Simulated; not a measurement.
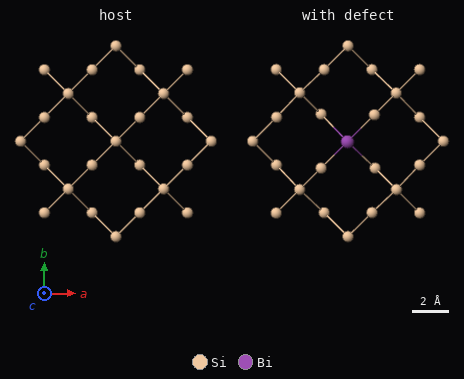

Left: perfect Si. Right: the same region with one point defect, after relaxing the atoms in a supercell of 64 sites. The picture is a ball-and-stick view of the atoms within 6.0 Å of one point, in a slice 3.4 Å thick across the line of sight, seen along the c axis.

Theory: DFT, PBEsol, PAW, plane waves. (plane-wave cutoff 420 eV; k-point mesh 1 × 1 × 1; mesh shifted by (0.25, 0.25, 0.25); collinear spin) Fermi-Dirac smearing of 0.01 eV. A uniform background neutralises the charged cell. The axes drawn are those of the host's conventional cell.

### What kind of defect was made?

A silicon atom is replaced by bismuth.

The charge state of the cell is −1.

### How does the lattice respond?

In the host the Si atom has 4 Si at 2.35 Å; the Bi atom ends with 4 Si at 2.64 to 2.66 Å. Of the host's atoms, a silicon atom moves furthest from its site, by 0.31 Å. The Bi atom itself moves 0.05 Å from where it was put. The cell ends without a net magnetic moment.

Limits of the set-up: the cell is charged, on a uniform background, and energies carry no finite-size correction.

Timing: the PBEsol relaxation behind this (64 atoms in its input) took 4.3 s of wall time on one NVIDIA GB200 GPU, with 8 threads of Arm Neoverse V2. The machine was shared, so the time is rough. The program was a development build.
